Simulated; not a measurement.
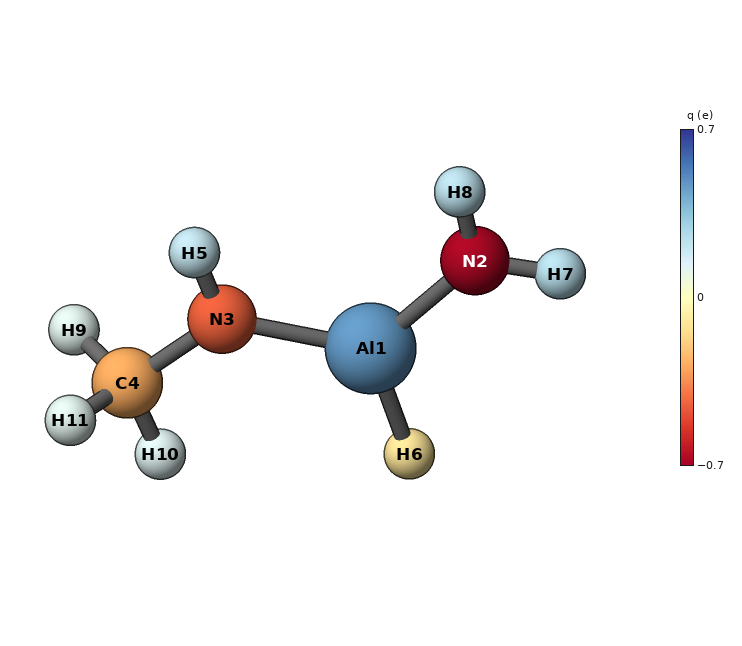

Atoms are coloured by their Mulliken charges. Computed geometry: PBE0-D4/def2-TZVP optimisation. Properties computed with RKS PBE0-D4/def2-TZVP.

Question: Which atom carries the highest charge (most positive or least negative)?

Answer: Al1 (0.46 e).

Question: And the lowest?

Answer: N2 (−0.67 e).

List the Mulliken charges.

```csv
atom,value (e)
Al1,0.46
N2,−0.67
N3,−0.44
C4,−0.27
H5,0.20
H6,−0.11
H7,0.24
H8,0.23
H9,0.12
H10,0.13
H11,0.12
```

Mulliken values depend strongly on the basis set and can even reverse the polarity of a bond.

The PBE0-D4/def2-TZVP run behind this (11 atoms in its input) needed 42 s (wall time) on 4 threads of Arm Neoverse V1. The host was shared with other jobs. The program was a development build.
